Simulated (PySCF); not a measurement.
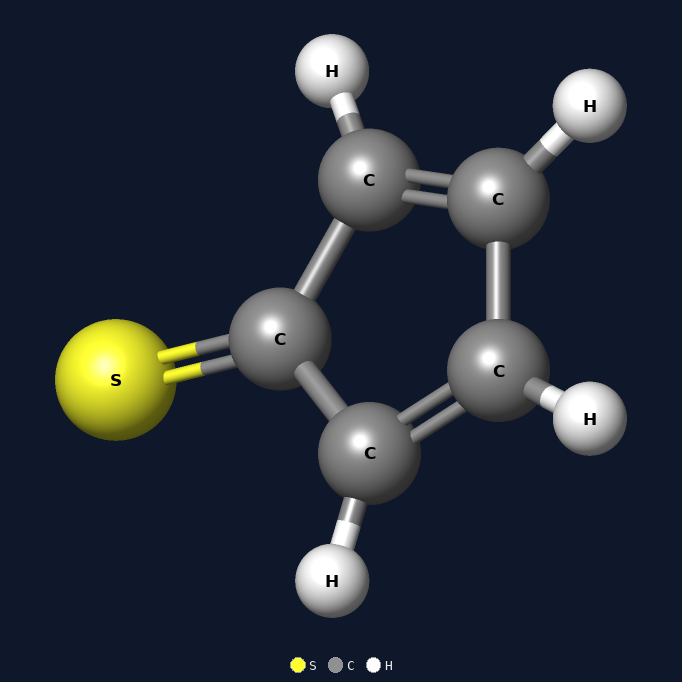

Computed geometry: PBE0-D3(BJ)/def2-SVP optimisation. No frequency run is at hand to confirm it as a minimum.

Identify the structure.

The molecule is C5H4S. As SMILES it reads `S=C1C=CC=C1`. Independent rings (smallest set): 1 of 5 members. Among its groups: alkene. The point group is C2v. All atoms lie on one plane. Coordination: 5 C trigonal planar.

Timing: the PBE0-D3(BJ)/def2-SVP geometry optimisation behind this (10 atoms in its input) took 26 s on one thread of Arm Neoverse V2, with a peak memory of 0.43 GiB. The host was shared with other jobs, which can slow a run.
